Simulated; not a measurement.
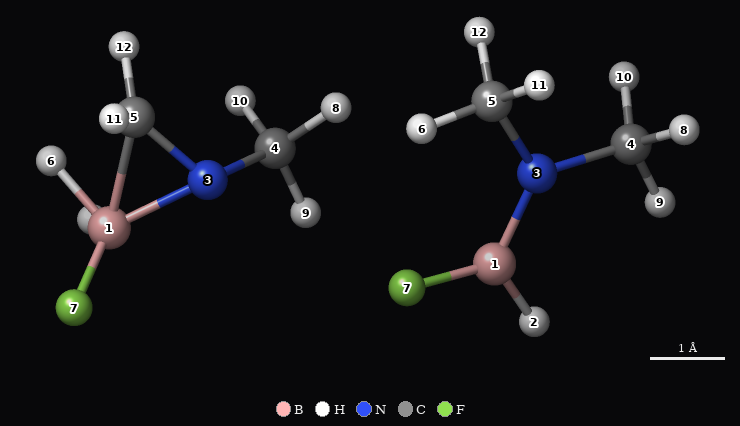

Two geometries of C2H7BFN (started from a transition state, displaced along its imaginary mode), drawn at one scale. One is the start of a relaxation, the other its converged end. The picture is a ball-and-stick view, seen at a tilt.

All numbers below come from an electronic-structure code, RKS PBE0-D4/def2-TZVP. Set-up: force threshold 0.005 eV/Å; at most 200 steps.

Q: Which one is relaxed?

A: The right one is the relaxed one. After 19 geometry steps the energy has fallen by 306.4 kJ/mol. The largest force component goes from 3.7 to 0.0013 eV/Å. H2 moves most after the best rigid fit: 1.70 Å. By element the largest moves are H 1.70 Å, F 0.83 Å, N 0.73 Å, B 0.67 Å, C 0.27 Å. Near-neighbour distances that change, for instance: B1–H6 1.230 → 2.585 Å, B1–C5 1.715 → 2.495 Å, C5–H6 1.629 → 1.089 Å, B1–N3 1.530 → 1.390 Å. New bonds form: C5–H6 (1.63 → 1.09 Å). Bonds break: B1–H6 (1.23 → 2.59 Å). Among the angles between lasting bonds that change: B1–N3–C5 72.3° → 123.3°, N3–C5–H12 120.9° → 110.8°, H2–B1–N3 111.6° → 121.3°.

The PBE0-D4/def2-TZVP run behind this (12 atoms in its input) took 57 s of wall time on 4 threads of Arm Neoverse V1. Command: `dft run in.yaml --threads 4 --pin off --events-out ev --progress --plain --max-ram 9574MiB`. The host was shared with other jobs. The program was a development build.
